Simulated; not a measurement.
TaNH4OCl4: several calculations on one system

## 1. Relaxation

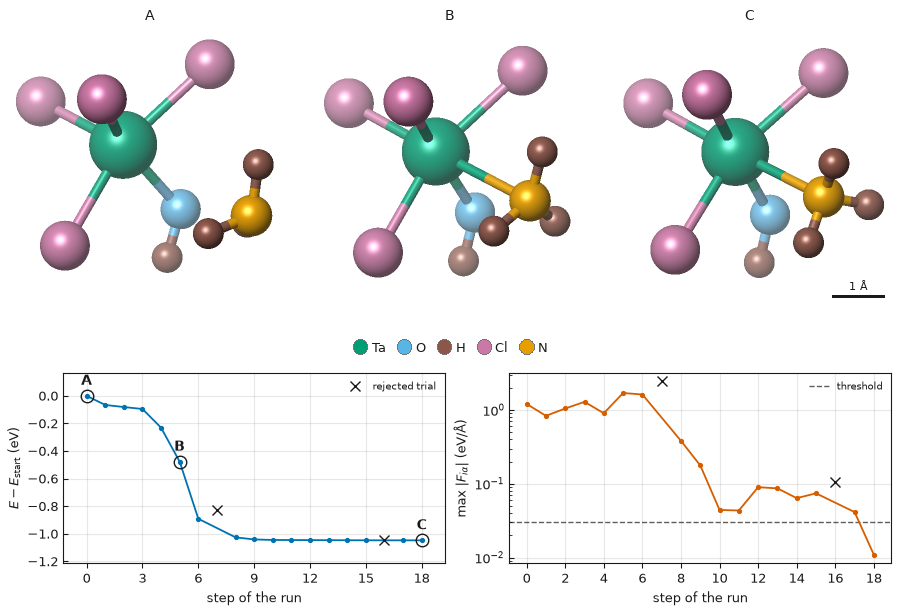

Frames of a relaxation of TaNH$_{4}$OCl$_{4}$, marked on the history of the run. The picture is a ball-and-stick view, seen from a free direction.

The run was meant to prepare an end point of a later path (reaction) calculation, from a guessed geometry; whether the relaxed structure still is that end point isn't judged here.

These are results of RKS PBE/def2-SVP, not measurements. Set-up: no spin polarisation; force threshold 0.03 eV/Å; at most 50 steps.

What happens along the run?

The atom that moves furthest after the best rigid fit is the N atom (0.71 Å). Largest moves by element: N 0.71 Å, H 0.59 Å, Cl 0.35 Å, Ta 0.29 Å, O 0.28 Å. Near-neighbour distances that change, for instance: N–Ta 3.353 → 2.371 Å, H–Ta 3.310 → 2.894 Å, H–Ta 3.273 → 2.895 Å, O–Ta 1.983 → 1.916 Å. New bonds form, among them: N–Ta (3.35 → 2.37 Å). Bond angles that change, for instance: O–Ta–Cl 145.3° → 164.3°, Ta–O–H 118.9° → 132.5°, Cl–Ta–Cl 106.5° → 96.0°. Over 16 accepted moves (18 points after the start) the energy falls by 1.047 eV. The largest force component goes from 1.2 to 0.011 eV/Å. The line search rejected the trial steps at points 7, 16 of the run, counted from 0. From step 0 to 5: the N atom moves most (0.54 Å), energy −0.477 eV. From step 5 to 18: an H atom moves most (0.45 Å), energy −0.570 eV.

| step | E − E(0), eV | largest force component, eV/Å | note |
| --- | --- | --- | --- |
| 0 | 0.0000 | 1.2094 |  |
| 1 | -0.0659 | 0.8345 |  |
| 2 | -0.0809 | 1.0491 |  |
| 3 | -0.0951 | 1.2913 |  |
| 4 | -0.2307 | 0.9043 |  |
| 5 | -0.4774 | 1.7022 |  |
| 6 | -0.8907 | 1.6233 |  |
| 7 | -0.8241 | 2.4424 | rejected |
| 8 | -1.0254 | 0.3826 |  |
| 9 | -1.0407 | 0.1775 |  |
| 10 | -1.0443 | 0.0442 |  |
| 11 | -1.0450 | 0.0435 |  |
| 12 | -1.0455 | 0.0901 |  |
| 13 | -1.0460 | 0.0867 |  |
| 14 | -1.0465 | 0.0640 |  |
| 15 | -1.0468 | 0.0743 |  |
| 16 | -1.0465 | 0.1065 | rejected |
| 17 | -1.0471 | 0.0414 |  |
| 18 | -1.0472 | 0.0109 |  |

Limits of the set-up: the start holds two separate molecules, 2.2 Å apart at their closest, whose relative position is a soft coordinate and is computed without a dispersion correction.

## 2. Relaxation

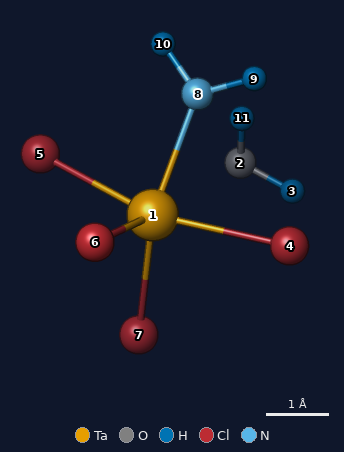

TaNH4OCl4, before the relaxation. The picture is a ball-and-stick view, seen from a free direction.

The run was meant to prepare an end point of a later path (reaction) calculation, from a guessed geometry; whether the relaxed structure still is that end point isn't judged here.

The calculation used RKS PBE/def2-SVP.

The input:
```yaml
crystal:
  periodic: [false, false, false]
  atoms:
    - { symbol: Ta, position_ang: [-0.446319, 0.480392, 0.304752] }
    - { symbol: O, position_ang: [2.633258, -0.416438, 0.304755] }
    - { symbol: H, position_ang: [2.629788, -0.921101, 1.140534] }
    - { symbol: Cl, position_ang: [-0.203536, -0.164766, 2.551667] }
    - { symbol: Cl, position_ang: [0.110153, 1.218606, -1.831922] }
    - { symbol: Cl, position_ang: [-2.58649, 1.281389, 0.405122] }
    - { symbol: Cl, position_ang: [-0.627887, -1.736633, -0.392586] }
    - { symbol: "N", position_ang: [0.854877, 2.026805, 0.902486] }
    - { symbol: H, position_ang: [1.097672, 2.215111, 1.880388] }
    - { symbol: H, position_ang: [1.251164, 2.714321, 0.253772] }
    - { symbol: H, position_ang: [2.513919, 0.521914, 0.608633] }
basis:
  gaussian: { orbitals: def2-SVP }
hamiltonian:
  xc: pbe
relax:
  f_tol: 0.03
  max_steps: 50
```

Command:
```bash
dft run input.yaml --threads 4 --pin off --max-ram 5120MiB --backend cpu --events-out ev --progress --plain --runs-dir out
```

Where does the relaxation end?

The largest move after the best rigid fit is that of H3, 1.24 Å. Largest moves by element: H 1.24 Å, O 0.52 Å, Cl 0.44 Å, Ta 0.39 Å, N 0.33 Å. Near-neighbour distances that change, for instance: Ta1–O2 3.208 → 2.359 Å, Ta1–H3 3.482 → 2.735 Å, Ta1–H11 2.976 → 2.807 Å, Ta1–N8 2.108 → 1.995 Å. New bonds form, among them: Ta1–O2 (3.21 → 2.36 Å). Among the angles between lasting bonds that change: Cl7–Ta1–N8 146.2° → 161.4°, Cl6–Ta1–Cl7 105.9° → 96.4°, Cl6–Ta1–N8 108.0° → 102.3°. The energy falls by 56.0 kJ/mol in 16 accepted moves (19 points after the start). Largest force component: 1.2 eV/Å at the start, 0.01 eV/Å at the end. The line search rejected the trial steps at points 7, 13, 16 of the run, counted from 0.

Final geometry:

```xyz
11

Ta   -0.0716    0.5506    0.3767
O     2.1569   -0.2243    0.3759
H     2.0426   -1.1582    0.0802
Cl    0.1631    0.0277    2.6878
Cl    0.4267    1.1839   -1.8233
Cl   -2.3357    0.9847    0.3927
Cl   -0.2497   -1.7862   -0.2365
N     0.7017    2.3167    0.8891
H     0.8745    2.6235    1.8532
H     1.0814    2.9948    0.2187
H     2.4367   -0.2936    1.3131
```

The end point in the same view:

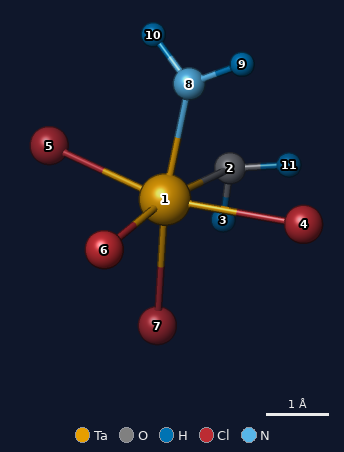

Limits of the set-up: the start holds two separate molecules, 2.3 Å apart at their closest, whose relative position is a soft coordinate and is computed without a dispersion correction.

## 3. Path

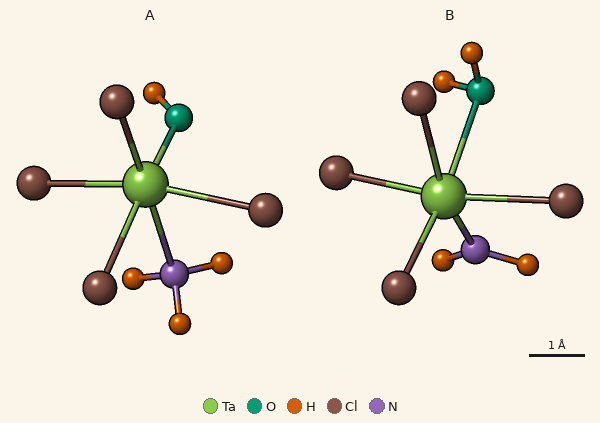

The two relaxed end points of a path for TaNH4OCl4. Style: ball-and-stick. Shown from a free direction.

Level of theory: RKS PBE/def2-SVP.

Run with 7 movable images; climbing image; force threshold 0.03 eV/Å; iteration limit 60.

Start:
```xyz
11

Ta    0.1083    0.0136    0.1932
O     1.8557   -0.7543    0.3557
H     2.3214   -1.1774    1.0987
Cl   -0.0275   -0.3255    2.5660
Cl    0.6615    0.9305   -1.9051
Cl   -1.8145    1.4035    0.4041
Cl   -1.0316   -1.8667   -0.5264
N     1.1725    2.0120    0.8980
H     1.2808    2.0174    1.9226
H     0.5982    2.8294    0.6477
H     2.1018    2.1370    0.4730
```

End:
```xyz
11

Ta   -0.0690    0.5528    0.3652
O     2.1559   -0.2317    0.4057
H     2.0424   -1.1667    0.1131
Cl    0.1249    0.0415    2.6826
Cl    0.4687    1.1719   -1.8297
Cl   -2.3311    0.9965    0.3410
Cl   -0.2470   -1.7866   -0.2384
N     0.7034    2.3183    0.8808
H     0.8614    2.6296    1.8461
H     1.0972    2.9911    0.2133
H     2.4197   -0.2971    1.3479
```

Predict the minimum-energy path and its barrier.

Forward barrier 112.7 kJ/mol, backward barrier 33.2 kJ/mol, with image 5 at the top; the reaction energy is +79.5 kJ/mol. A hydrogen atom shifts from one atom to another. Breaking: N8–H11 (1.03 → 1.41 at the top → 3.16 Å). Forming: O2–H11 (2.90 → 1.15 at the top → 0.98 Å). The band converged in 22 iterations, with a climbing image at the top.

Energies of the converged images:

```
image  path (Å)  E (kJ/mol)
    0      0.00         0.0
    1      0.55         0.4
    2      1.09         2.4
    3      1.64        13.6
    4      2.18        46.9
    5      2.73       112.7
    6      3.45        89.3
    7      4.17        82.8
    8      4.89        79.5
```

The geometry at the top of the path:

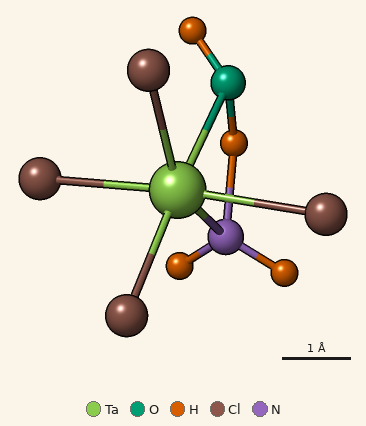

Wall time of the runs: PBE/def2-SVP relaxation (2 runs, 11 atoms), 31 to 34 s each; PBE/def2-SVP vibrational analysis, 61 s; PBE/def2-SVP path search (11 atoms), 3.7 min. They ran on 4 threads of Intel Xeon 6975P-C (Granite Rapids). The times give a sense of scale, and aren't a controlled comparison. The hosts were shared with other jobs. The program was a development build.
